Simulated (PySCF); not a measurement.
C₄H₁₂NPSi (SMILES CCC/C=N/[SiH2]P)

The calculation's input:

```
{"job": {"kind": "nmr", "xc": "PBE0", "basis": "pcSseg-1"}, "charge": 0, "multiplicity": 1}
C     -1.610884    -1.342179     0.317266
C     -2.271208     0.018768     0.136841
C     -1.378164     1.155845     0.655372
C     -0.153556     1.256446    -0.189165
N      0.978103     0.945787     0.249228
Si     2.538827     0.692123    -0.393587
P      2.585229    -1.545430    -0.621918
H     -2.252749    -2.129686    -0.070791
H     -1.425227    -1.538316     1.370820
H     -0.657508    -1.382985    -0.207153
H     -2.488689     0.185547    -0.920880
H     -3.218199     0.039754     0.680190
H     -1.928691     2.097990     0.603930
H     -1.091119     0.961338     1.688878
H     -0.329057     1.583614    -1.222235
H      2.907691     1.240792    -1.706533
H      3.414019     1.214010     0.654259
H      2.411210    -1.811708     0.721967
H      3.960169    -1.632459    -0.521547
```

Launched as:

```sh
OMP_NUM_THREADS=1 python probes_run.py task.json out
```

Geometry: GFN2-xTB.

Computed with PBE0/pcSseg-1, SCF density, gas phase, non-relativistic in PySCF.

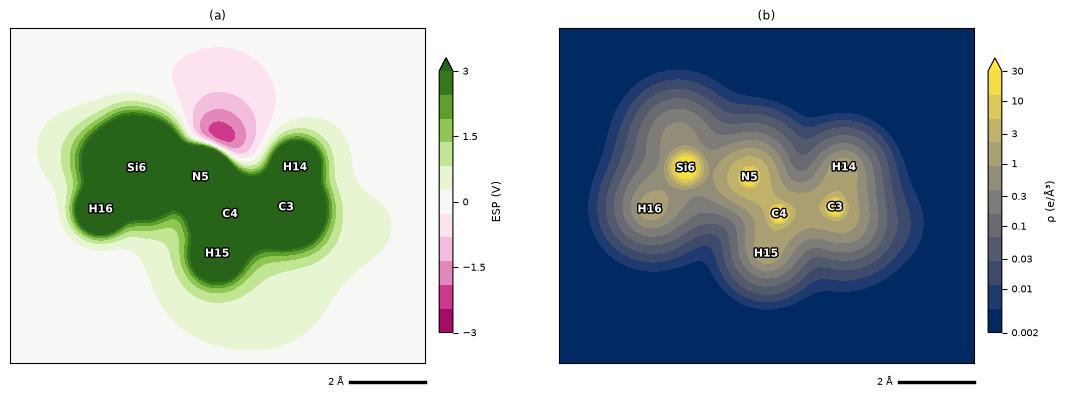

Figure 1. (a) molecular electrostatic potential; (b) electron density on the plane of atoms N5, C4 and H15.

Q: Describe what can be read from this map.

A:
- The section cuts through C, N, Si and H sites.
- C–N (1.25 Å): the density is about 2.8 e/Å³ at the midpoint.
- C–C (1.49 Å): ρ at the midpoint is about 1.8 e/Å³.
- Si–N (1.71 Å): ρ at the midpoint is about 1.1 e/Å³.
- C–H (1.09 Å): ρ at the midpoint is about 2 e/Å³.
- In this plane, outside the dense part of the molecule, the potential is most negative (−2.3 V) near N5.

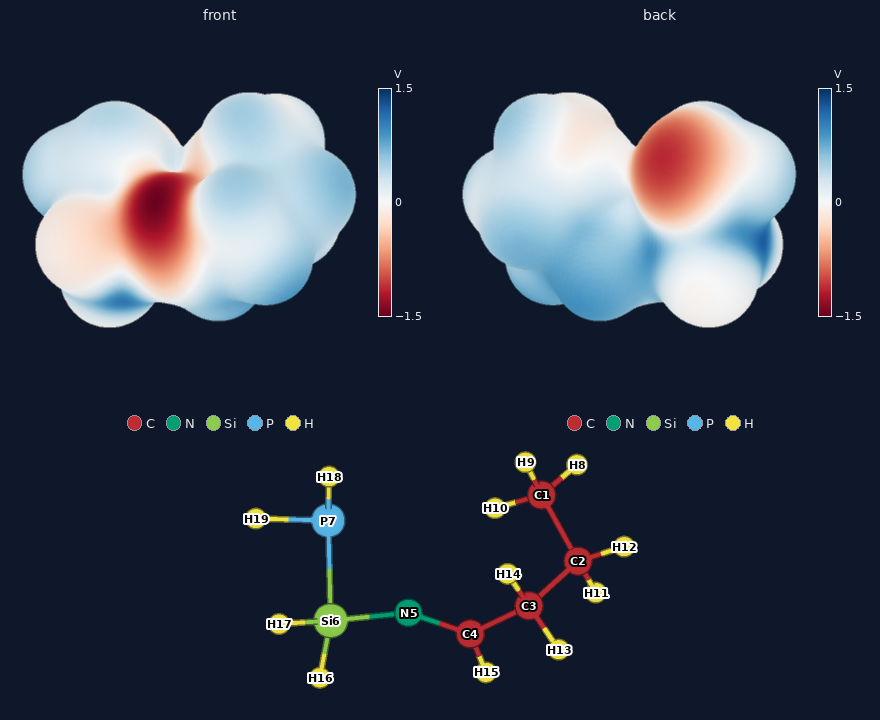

Figure 2. The molecular electrostatic potential painted on the density surface at 0.002 e/bohr³, seen from the front and from behind; red is negative and blue positive. The bare structure is drawn below in the same view.

Q: Describe the electrostatic potential map.

A: The most negative region (about −1.4 V, or −32 kcal/mol for a unit charge) lies over N5, the most positive (about +1.1 V, or +25 kcal/mol for a unit charge) over Si6. N5 is a likely acceptor of a hydrogen bond.

Q: How polar is the molecule by this calculation?

A: Its dipole moment is 1.50 D.

Time and hardware: the PBE0/pcSseg-1 NMR shielding run behind this (19 atoms in its input) took 39 s on one thread of Arm Neoverse V1, with a peak memory of 0.86 GiB. The host was shared with other jobs, which can slow a run.
